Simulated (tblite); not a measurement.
## Dissociation calculation of BSiPH6O2

BSiPH6O2, SMILES O[SiH2]B(O)P, computed with GFN1-xTB, R-SCC, GBSA solvent chcl3 (tblite 0.8.0).

The geometry comes from this level: GFN2-xTB.

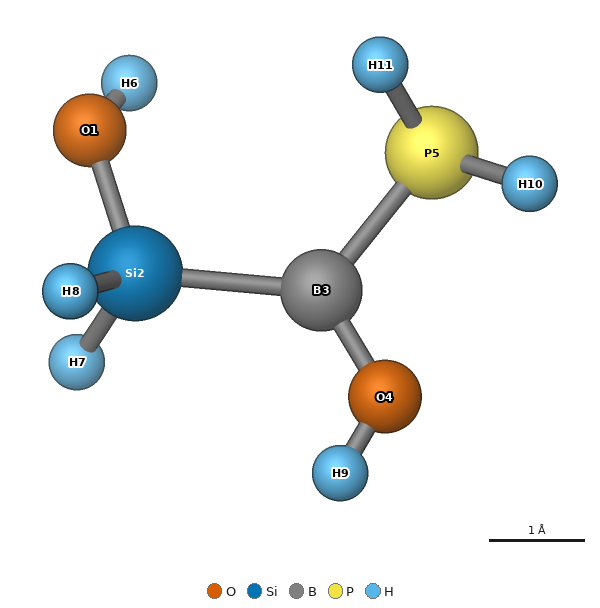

Fig. 1: The input geometry (ball-and-stick view, seen at a tilt; atoms are numbered from 1 in the order of the input). Bond lengths as drawn: B–O 1.34 Å, B–P 1.93 Å, B–Si 1.98 Å, H–O 0.95 to 0.96 Å, H–P 1.38 Å, H–Si 1.47 to 1.48 Å and O–Si 1.63 Å.

### Input file (script.py)
```python
import json
import numpy as np
from tblite.interface import Calculator

symbols = ["O", "Si", "B", "O", "P", "H", "H", "H", "H", "H", "H"]
numbers = np.array([8, 14, 5, 8, 15, 1, 1, 1, 1, 1, 1])
positions = np.array([
    [-1.945730, 0.642310, 0.896300],
    [-0.952440, 0.932420, -0.368640],
    [0.720450, -0.125230, -0.278870],
    [1.722930, -0.077250, -1.163820],
    [1.133630, -1.257870, 1.229110],
    [-1.614070, 0.579060, 1.787880],
    [-0.688260, 2.385310, -0.438490],
    [-1.847600, 0.614290, -1.485140],
    [1.662690, 0.504160, -1.923710],
    [1.852530, -2.211210, 0.534400],
    [-0.044130, -1.985990, 1.210990],
]) / 0.52917721

def run(atoms, charge, uhf):
    calculator = Calculator("GFN1-xTB", numbers[atoms], positions[atoms], charge=charge, uhf=uhf)
    calculator.set("verbosity", 0)
    calculator.add("gbsa-solvation", "chcl3")
    return calculator.singlepoint()

res = run(list(range(len(numbers))), 0, 0)
a, b = [0, 1, 2, 4, 5, 6, 7, 9, 10], [3, 8]  # atoms on either side of the bond
channels = [[0, 1, 0, 1], [1, 0, -1, 0], [-1, 0, 1, 0]]  # charge and unpaired electrons of a, then of b
print(f"whole molecule: E = {res.get('energy'):.8f} Eh")
print("fragment a:", " ".join(symbols[i] for i in a), "  fragment b:", " ".join(symbols[i] for i in b))
de = []
for qa, na, qb, nb in channels:
    ea, eb = run(a, qa, na).get("energy"), run(b, qb, nb).get("energy")
    de.append(float(ea + eb - res.get("energy")))
    print(f"a({qa:+d}, {na}) + b({qb:+d}, {nb}): E(a) = {ea:.6f}, E(b) = {eb:.6f} Eh, snapping energy {de[-1] * 627.5095:.3f} kcal/mol")
out = {k: np.asarray(res.get(k)).tolist() for k in ("energy", "gradient", "charges", "dipole", "orbital-energies", "orbital-occupations")}
out.update(symbols=symbols, positions=(positions * 0.529177210903).tolist(), snap=de)
json.dump(out, open("results.json", "w"))
```

Run on 1 thread of Intel Xeon @ 2.50GHz (Skylake/Cascade Lake), 189 GiB of memory available, shared host.

Launch command:
```bash
python script.py
```

### Output
```
whole molecule: E = -18.65170479 Eh
fragment a: O Si B P H H H H H   fragment b: O H
a(+0, 1) + b(+0, 1): E(a) = -13.284266, E(b) = -5.072482 Eh, snapping energy 185.088 kcal/mol
a(+1, 0) + b(-1, 0): E(a) = -12.913793, E(b) = -5.490543 Eh, snapping energy 155.226 kcal/mol
a(-1, 0) + b(+1, 0): E(a) = -13.564661, E(b) = -4.344811 Eh, snapping energy 465.758 kcal/mol
```

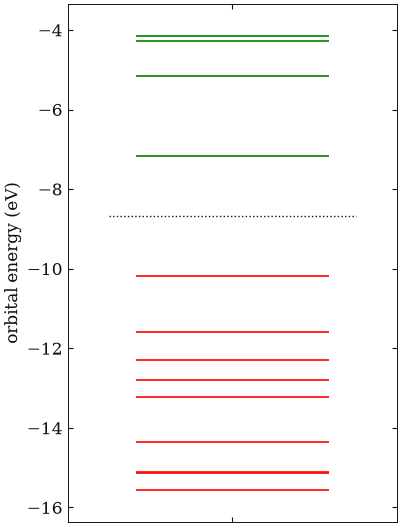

Fig. 2: Orbital energies near the frontier; the dotted line parts filled from empty levels, and levels within 0.02 eV of each other stand side by side. Highest filled −10.19 eV, lowest empty −7.16 eV, 3.03 eV apart.

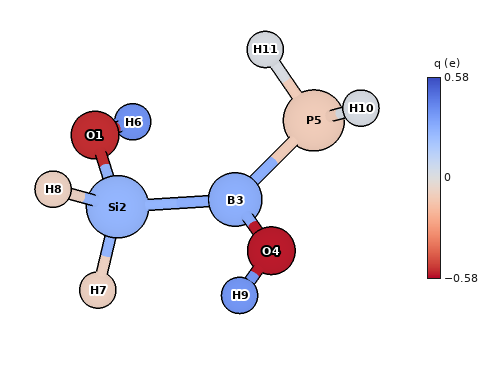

Fig. 3: Mulliken charges, as the colour of each atom (ball-and-stick view, seen at a tilt; atoms are numbered from 1 in the order of the input). By element: O −0.55 to −0.53, Si +0.27, B +0.29, P −0.10 and H −0.09 to +0.38 e.

### Key numbers

- outcome: converged
- total energy: −18.651705 hartree
- basis functions: 42
- largest force: 1.613 eV/Å
- HOMO: −10.19 eV
- LUMO: −7.16 eV
- dipole moment: 1.28 D
- peak memory: 0.07 GiB

Timing: the tblite run behind this (11 atoms in its input) needed 0.42 s of wall time on one thread of Intel Xeon at 2.5 GHz (Skylake/Cascade Lake). The machine was shared, so the time is rough.
